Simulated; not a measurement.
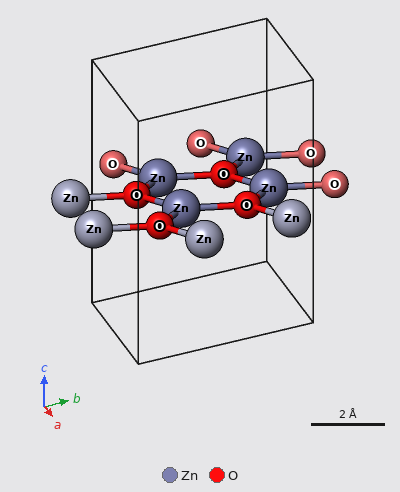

Fig. 1: The structure as given in the input (ball-and-stick view of the 2 × 2 repeat of the cell, with the vacuum cut short, seen slightly off an axis; neighbours outside the cell are drawn fainter). Near neighbours in the crystal (not all of them lie inside the picture): Zn has 3 O at 1.87 Å; O has 3 Zn at 1.87 Å.

Single-point calculation of ZnO

System: ZnO (slab, 2 atoms in the cell).
Method: DFT, PBEsol, plane waves, PAW, no spin polarisation.

Some settings of this run were made unusual or wrong on purpose. The geometry comes from this level: r2SCAN.

## Input file
```yaml
crystal:
  lattice:
    - [3.2406025381, 0.0, 0.0]
    - [-1.620301269, 2.8064441216, 0.0]
    - [0.0, 0.0, 24.6]
  atoms:
    - { symbol: Zn, position: [0.3333333333, 0.6666666667, 0.3333333333] }
    - { symbol: O, position: [0.6666666667, 0.3333333333, 0.3333333333] }
  periodic: [true, true, false]
kpoints:
  mp_grid: { grid: [6, 6, 1] }
hamiltonian:
  xc: pbesol
scf:
  occupations: { method: fixed }
output:
  optics:
    e_range: [0, 15]
    de: 40
    sigma: 0.4
    scissors: 0
    scheme: gaussian
    bands: { spectra_wanted_up_to: 15 }
```

Hardware: 4 threads of Arm Neoverse N1, 54 GiB of memory available, shared host.

Command:
```bash
dft run input.yaml --threads 4 --pin off --max-ram 5529MiB --backend cpu --events-out ev --progress --plain --runs-dir out
```

## What the program printed
```
Engine: dft, aarch64-unknown-linux-gnu
Pseudopotentials: kind: paw
Pseudopotential: Zn, paw, valence charge 12, recommended cutoff 420 eV (normal), Zn.paw
Pseudopotential: O, paw, valence charge 6, recommended cutoff 420 eV (normal), O.paw
Functional definition: PBEsol
  exchange = pbesol_x
  correlation = pbesol_c
Crystal: 2 atoms, lattice volume = 223.726 Å³
Basis set: ecut = 420 eV, 4463 PW (Γ)
Bands: 13, of which v1, the nominal top of the filled ones, is band 9 counted from 1 (8 counted from 0)
Symmetry: 12 space group operations
Space group: P-6m2 (ITA 187), of the structure as read, at distance tolerance 6.1e-5 Å
k-points: 7 of 36 (time reversal used)
Non-local potential: Zn, projectors of the file, l = 0: 2, l = 1: 2, l = 2: 3, l = 3: 1
Non-local potential: O, projectors of the file, l = 0: 2, l = 1: 2, l = 2: 1
PAW form: soft (Blöchl's): semilocal exchange-correlation on the pseudo side does not see the compensation charge
PAW frozen core: Zn, regenerated for the run's functional, and the local potential with it (the file was generated under x = pbe(κ = 0.804, μ = 0.2195149727645171), c = pbe(β = 0.06672455060314922))
PAW frozen core: O, regenerated for the run's functional, and the local potential with it (the file was generated under x = pbe(κ = 0.804, μ = 0.2195149727645171), c = pbe(β = 0.06672455060314922))
PAW one-centre angular grid: Zn, 590 points (default); XC on 64 Gauss nodes
PAW one-centre angular grid: O, 110 points (default); XC on 64 Gauss nodes
Initial density: superposition of atomic densities (neutral atoms: chi_scale 0, normalization atom), corrected by the library's trained network
Initial wavefunctions: pseudopotential atomic-orbital guess
Functional: x = pbesol(κ = 0.804, μ = 0.12345679012345678), c = pbesol(β = 0.046)
SCF iter   1: F=—  HF=-3841.550261 eV  |F-HF|=—  |Δ(HF+E_count)|=         —  Δρ=4.53e-3  dr2=3.81e-2  ethr=1.77e-3  ⟨swp⟩=5.7  Hψ=522  notcnv=0  defer=13
preconditioner: auto → none  [insulator: Δε(μ)=1.562 eV  Ē_g=11.915 eV  n_scr=14 (ndim 8)  ℏωp=10.5 eV  f_vac=0.840  ε∞_Penn≈1.8]
SCF iter   2: F=—  HF=-3841.547638 eV  |F-HF|=—  |Δ(HF+E_count)|=   2.62e-3  Δρ=3.38e-3  dr2=2.20e-2  ethr=2.11e-4  ⟨swp⟩=2.9  Hψ=231  notcnv=0  defer=14
SCF iter   3: F=—  HF=-3841.542285 eV  |F-HF|=—  |Δ(HF+E_count)|=   5.35e-3  Δρ=5.29e-4  dr2=3.62e-4  ethr=1.22e-4  ⟨swp⟩=2.7  Hψ=173  notcnv=0  defer=14
SCF iter   4: F=—  HF=-3841.542826 eV  |F-HF|=—  |Δ(HF+E_count)|=   5.41e-4  Δρ=2.93e-4  dr2=1.31e-4  ethr=2.01e-6  ⟨swp⟩=3.3  Hψ=215  notcnv=0  defer=14
SCF iter   5: F=—  HF=-3841.542834 eV  |F-HF|=—  |Δ(HF+E_count)|=   7.54e-6  Δρ=1.16e-4  dr2=2.32e-5  ethr=7.25e-7  ⟨swp⟩=2.3  Hψ=163  notcnv=0  defer=14
SCF iter   6: F=—  HF=-3841.542835 eV  |F-HF|=—  |Δ(HF+E_count)|=   1.23e-6  Δρ=1.92e-5  dr2=7.77e-7  ethr=1.29e-7  ⟨swp⟩=2.1  Hψ=178  notcnv=0  defer=14
SCF iter   7: F=—  HF=-3841.542816 eV  |F-HF|=—  |Δ(HF+E_count)|=   1.89e-5  Δρ=3.82e-6  dr2=2.55e-8  ethr=4.32e-9  ⟨swp⟩=2.9  Hψ=177  notcnv=0  defer=14
SCF iter   8: F=—  HF=-3841.542816 eV  |F-HF|=—  |Δ(HF+E_count)|=   2.80e-8  Δρ=7.32e-7  dr2=8.94e-10  ethr=1.42e-10  ⟨swp⟩=2.1  Hψ=144  notcnv=0  defer=14
SCF iter   9: F=-3841.542816 eV  HF=-3841.542816 eV  |F-HF|=7.28e-12  |Δ(HF+E_count)|=  1.47e-10  Δρ=6.54e-8  dr2=6.82e-12  ethr=1.00e-12  ⟨swp⟩=10.1  Hψ=626  notcnv=0
SCF 1 converged in 9 iterations: F = -3841.542816 eV  dr2 = 6.82e-12
  greatest PAW one-centre occupation: 0.988 electrons in one spin orbital (limit 2), on the Zn atom at site 0 (counted from 0), in its partial waves of l = 2
```

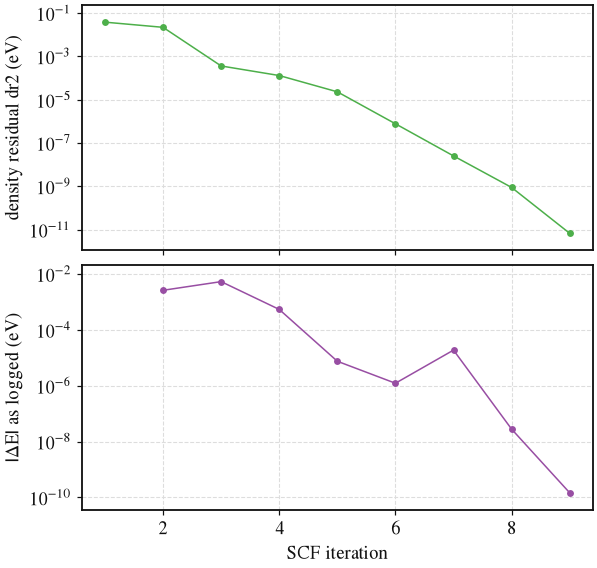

Fig. 2: Convergence of the self-consistent field: density residual dr2 and size of the energy change against the SCF iteration. The residual falls at every step.

```
NSCF: frozen V_eff on 7 k-points
Optics k sum: 0 of 7 k-points
Optics k sum: 1 of 7 k-points
Optics k sum: 2 of 7 k-points
Optics k sum: 3 of 7 k-points
Optics k sum: 4 of 7 k-points
Optics k sum: 5 of 7 k-points
Optics k sum: 6 of 7 k-points
Optics k sum: 7 of 7 k-points
Optics k sum: 0 of 7 k-points
Optics k sum: 1 of 7 k-points
Optics k sum: 2 of 7 k-points
Optics k sum: 3 of 7 k-points
Optics k sum: 4 of 7 k-points
Optics k sum: 5 of 7 k-points
Optics k sum: 6 of 7 k-points
Optics k sum: 7 of 7 k-points
NSCF: frozen V_eff on 1 k-points
NSCF: frozen V_eff on 1 k-points
NSCF: frozen V_eff on 1 k-points
output.optics: what the bands over the 50 summed would add to eps1, eps2 and the energy-loss function is held between a lower and an upper bound (7 Lanczos steps). eps1, eps2 and their loss function (loss_summed_bands) are given on every row as the summed bands alone make them. Along an axis, on a row where the two bounds hold the loss function to about 1 % of the greater of itself and 0.5 % of |1/eps|, its cell (loss_completed) is given, with the completed eps1 and eps2 that it is formed of (a cell that is left empty reads nan in the table and null in the record). The two bounds hold it so along every axis on the one row up to 0.000 eV. The run works to bound the rows up to 15.000 eV and no higher ones: a peak of the loss function over that energy may be left empty with no warning. To have the run work for it, set output.optics.bands.spectra_wanted_up_to to a higher energy. perfect_screening_sum, loss_f_sum_n_eff and, beside carriers, perfect_screening_limit are those of loss_summed_bands: over the bounded function the two sums would run over rows that are not all bounded, and lack what the bands left out lay past the top of the energy grid. Bounded is said of the bands left out alone, which are those that the basis at basis.ecutwfc holds: it says nothing of that cutoff, of the k-point mesh, of what the sum inside its cells errs by (eps2_relative_error), of the factors of all_electron_strengths, nor of how far the SCF is converged. The bands left out are taken at the k-points, and what their mean over the points' cells stands off that by is in neither bound: the run's estimate of it, which the test of a row counts in, is 0.04 % of |eps| at the most among the values given; where the mean stood off by over 0.5 % the points' spread read 0.1 to 3 times that
SCF converged after 9 iterations
Free energy (F): -3841.542816 eV
Harris-Foulkes:  -3841.542816 eV  (|F-HF|=7.28e-12)
Internal energy: -3841.542816 eV  (E = F + TS)
E sigma→0 (E₀):  -3841.542816 eV
Fermi energy:    -5.165395 eV
--- Per-component energies (eV) ---
  E_band       = -193.383452
  E_kinetic    = 304.303123
  E_local      = -20203.779199  (includes V_loc(G=0)·N_el)
  E_nonlocal   = 667.538574
  E_hartree    = 9808.986742
  E_xc         = -206.878485
  E_vxc        = -143.786083  (∫ρ·V_xc dr)
  E_paw        = -1945.633335  (= ΣΔE_a)
  E_vpaw       = -435.635595  (= ΣTr[D̂ρ^β])
  E_aug_tail   = 0.002114  (compensation charges beyond the density's cutoff)
  E_ewald      = 7733.085007
  E_core_change = 0.832643  (= ΣΔE_core)
  E_smearing   = -0.000000  (= −TS)
  E_closure    = 0.000000  (closes the sum)
  Σ components = -3841.542816   (vs F -3841.542816, Δ=0.00e0)
--- Band table (eV; the first three rows and the last of 7) ---
  k-point 0: bands = ["-22.8501", "-11.5534", "-11.5534", "-10.0420", "-10.0078", "-10.0078", "-7.9452", "-5.1654", "-5.1654", "-3.5068", "-0.6707 (-0.6714°)", "0.0212", "0.4427"]
  k-point 1: bands = ["-22.7203", "-11.6037", "-11.3610", "-10.2141", "-10.0191", "-10.0066", "-7.4809", "-6.3683", "-5.6383", "-2.3246", "-0.3331 (-0.3333°)", "0.5861", "0.9232"]
  k-point 2: bands = ["-22.4507", "-11.5454", "-10.8876", "-10.4940", "-10.0415", "-9.9316", "-8.0831", "-6.6268", "-6.6128", "-0.4796", "0.4630 (0.4630°)", "2.1880", "2.3803"]
  k-point 6: bands = ["-22.2456", "-11.0942", "-10.5696", "-10.2305", "-10.1476", "-9.3290", "-9.1805", "-8.9530", "-6.0003", "1.6524", "2.2587", "3.7924", "4.4881"]
  ° read free of the cell's end (the report's vacuum.weakly_bound_levels)
```

## What the run reported

```json
{"quantity": "outcome", "value": "converged"}
{"quantity": "electrons treated", "value": "18"}
{"quantity": "free energy", "value": "−3841.5428 eV"}
{"quantity": "Fermi energy", "value": "−5.165 eV"}
{"quantity": "gap on the k-point mesh", "value": "1.66 eV"}
{"quantity": "wall time", "value": "12 s (CPU time 43 s)"}
{"quantity": "peak memory", "value": "0.6 GiB"}
```

Some settings of this run were drawn to be unusual or wrong. It converged; results that depend on the unusual settings are not reference values.
